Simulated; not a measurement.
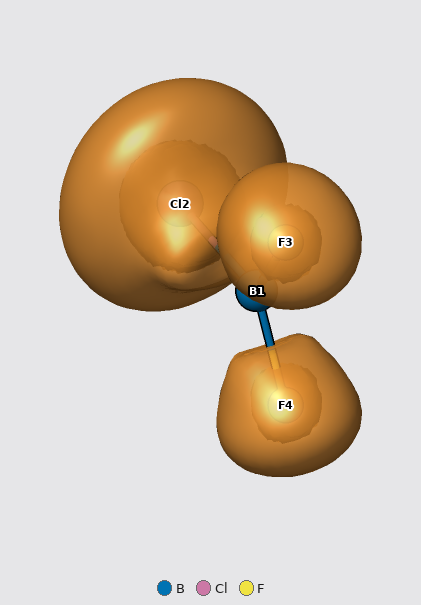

*BClF₂. Isosurface of the ELF at 0.75 (orange), seen at an oblique angle. Core shells and regions of very low density are left out.*

The calculation used RKS r2SCAN-D4/def2-SVP.

> Describe the localisation domains.

At this value the surface marks out one region on Cl in which the atom's valence shell and bonds are merged and two regions on F in which the atom's valence shell and bonds are merged.

Values along some short contacts:
B–F (1.31 Å): the ELF peaks at about 0.85 between the atoms; a polar covalent bond. B–Cl (1.75 Å): the ELF peaks at about 0.90 between the atoms (a polar covalent bond).

The r2SCAN-D4/def2-SVP relaxation behind this (4 atoms in its input) took 14 s on one thread of AMD EPYC 7R43 (Zen 3), with a peak memory of 0.13 GiB. The host was shared, so the time is rough. The program was a development build.
